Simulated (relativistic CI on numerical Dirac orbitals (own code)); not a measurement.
**Run report: Mn³⁺, relativistic CI calculation**

System: Mn³⁺.
Method: Dirac-Coulomb-Breit CI, KLI orbitals optimised for each configuration, model QED (radiative potential, 1s self-energy scaled to tabulated hydrogen-like ionisation energies), valence Slater integrals scaled by 0.8, multiplet model of core-to-valence dipole absorption in a parametric crystal field (relativistic CI on numerical Dirac orbitals, in-house).

## Input
```
atom Mn  Z=25  charge=3  electrons=22
nucleus A=55  rms_radius_fm=3.7057
hamiltonian dirac-coulomb  breit=on  qed=on  c_scale=1
orbitals kli  potential=per-configuration
slater_scale 0.8
correlation none
mixing on
configurations
  [Ar] 3d4
  [Ne] 3s2 3p5 3d5
end
absorption M2,3 T=300 lorentz=0.48 gauss=0.3
crystal_field Oh 10Dq=40400
```

The program writes its results to a structured record and prints no log; tables and figures of this report are taken from that record.

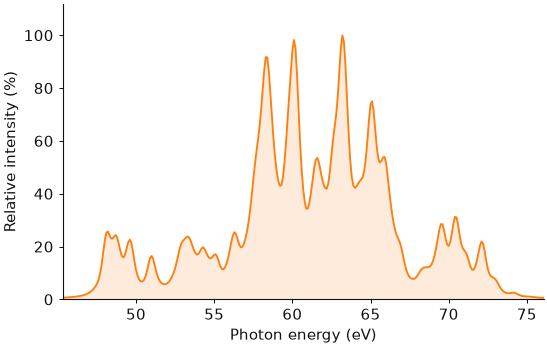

M₂,₃ X-ray absorption of Mn IV (Mn³⁺), [Ar] 3d⁴, in a field of Oh symmetry with 10Dq = 40,400 cm⁻¹. Multiplet model: relativistic Dirac–Coulomb–Breit theory, one configuration a step, Slater integrals scaled by 0.8, 300 K, Voigt broadening (Lorentzian 0.48 eV, Gaussian 0.3 eV full widths), computed with a radial Dirac CI code. The main maxima lie at 48.2 eV (26), 48.7 eV (24), 53.3 eV (24), 56.3 eV (25), 58.3 eV (92), 60.1 eV (98), 61.6 eV (54), 63.2 eV (100), 65.1 eV (75), 65.9 eV (54), 69.5 eV (29) and 70.4 eV (31), heights in % of the largest; the centroid is at 61.0 eV. The ground state has S = 1.00.

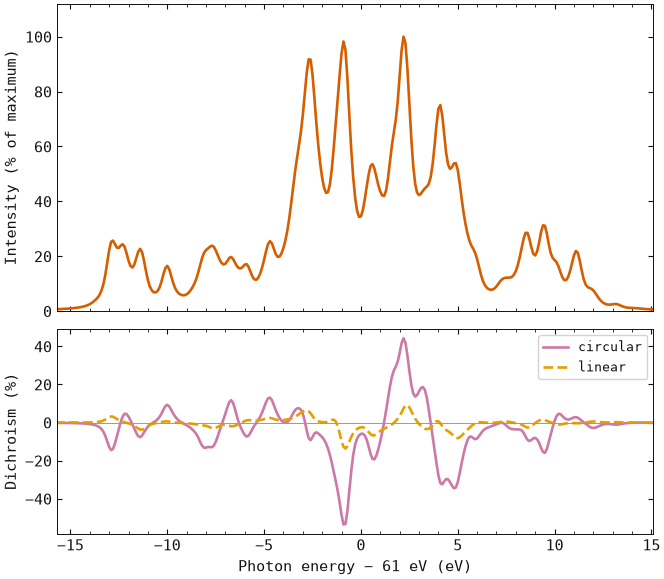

M₂,₃ X-ray absorption of Mn³⁺ (manganese, Z = 25), [Ar] 3d⁴, in a field of Oh symmetry with 10Dq = 40,400 cm⁻¹. Dichroism is for the ground state at zero temperature, magnetised by an exchange field of 10 meV on Sz (linear: z less the mean of x and y). The ground state has S = 1.00. The circular dichroism (Δm = −1 less Δm = +1) is largest at 60.1 eV, −54 % of the isotropic maximum. The magnetised ground state has ⟨Lz⟩ = −0.47 and ⟨Sz⟩ = −0.47.

## Results in brief

- outcome: converged
- hardware: 1 CPU thread, shared host
- CPU time: 2.2 s

## Remarks

To bear in mind: free-ion energies, so absolute edge positions are off by a few eV from solids; core and valence shell share one n, so the strongest features autoionise and are far broader and can lie several eV off in experiment.
